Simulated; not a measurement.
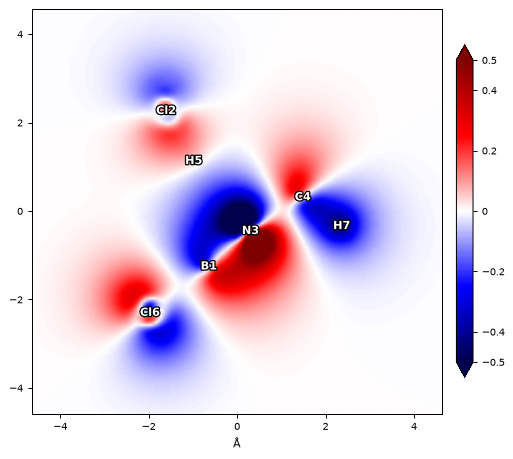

Figure 1: CH₃BClN···HCl. The HOMO−1 on the plane of atoms N3, C4 and H7 (values in Å⁻³ᐟ²; the overall sign is arbitrary).

The product side of a reaction path; geometry: PBE0-D4/def2-TZVP.

These are results of RKS PBE0-D4/def2-TZVPP, not measurements.

Input file:

```
crystal:
  periodic: [false, false, false]
  atoms:
    - {symbol: B, position_ang: [-0.812809, -0.355807, 1.383217]}
    - {symbol: Cl, position_ang: [-0.427399, -2.116537, -1.795212]}
    - {symbol: N, position_ang: [-0.110111, 0.223641, 0.543124]}
    - {symbol: C, position_ang: [0.709722, 1.016810, -0.282547]}
    - {symbol: H, position_ang: [-0.390693, -1.283709, -0.799870]}
    - {symbol: Cl, position_ang: [-1.779153, -1.192910, 2.485937]}
    - {symbol: H, position_ang: [1.038010, 1.915098, 0.246994]}
    - {symbol: H, position_ang: [0.173353, 1.329297, -1.182920]}
    - {symbol: H, position_ang: [1.598979, 0.464216, -0.598623]}
basis:
  gaussian: {orbitals: def2-TZVPP}
hamiltonian: {xc: pbe0, dispersion: d4}
output: {orbitals: {seedname: orbitals}}
```

Run with:

```sh
dft run in.yaml --threads 4 --pin off --events-out ev --progress --plain --max-ram 9574MiB
```

### What is the character of this orbital?

Its weight (Hirshfeld) is mainly on N3 (about 45 %), B1 (about 15 %), Cl6 (about 15 %), C4 (about 10 %) and H7 (about 5 %). Its energy is −8.25 eV.

The PBE0-D4/def2-TZVPP run behind this (9 atoms in its input) took 8 s (wall time) on 4 threads of Intel Xeon at 2.5 GHz. The host was shared with other jobs. The program was a development build.
